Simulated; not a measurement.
# 1T-PbI₂ bilayer: how its atoms lie

1T-PbI₂ bilayer; a = 4.554 Å in the plane. Cell and atoms were relaxed with PBE with D3(BJ) dispersion.

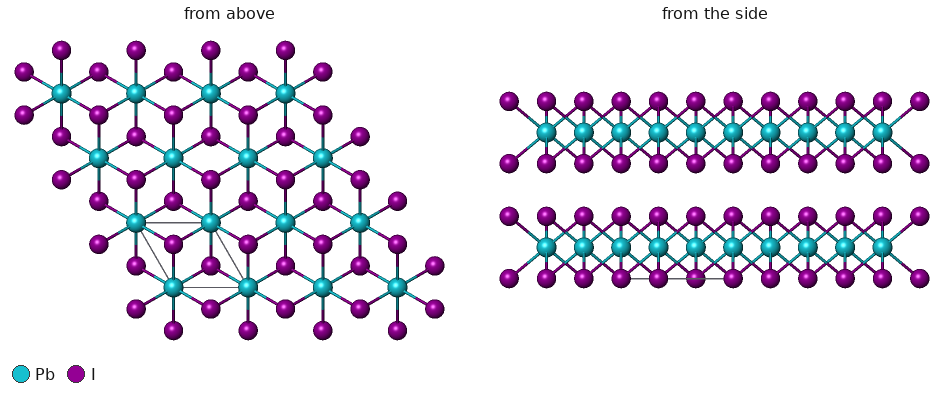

Two layers lie on one another. The gap between them, from the highest nuclei of one to the lowest of the next, measures 3.22 Å, and no bonds cross it. The closest atoms on its two sides are 4.16 Å apart. Each Pb has six I neighbours, 3.24 Å away, at the corners of an octahedron. Seen from above, the upper and lower neighbours of Pb show at different places, turned by about 60°, which tells the octahedron from a prism.

Cost of the run (cell relaxation, PBE-D3(BJ), PbI2, 6 atoms, k-mesh 12×12×1, cutoff 420 eV): 10 min of wall time on 4 threads of Intel Xeon at 2.50GHz (Skylake/Cascade Lake), shared host.
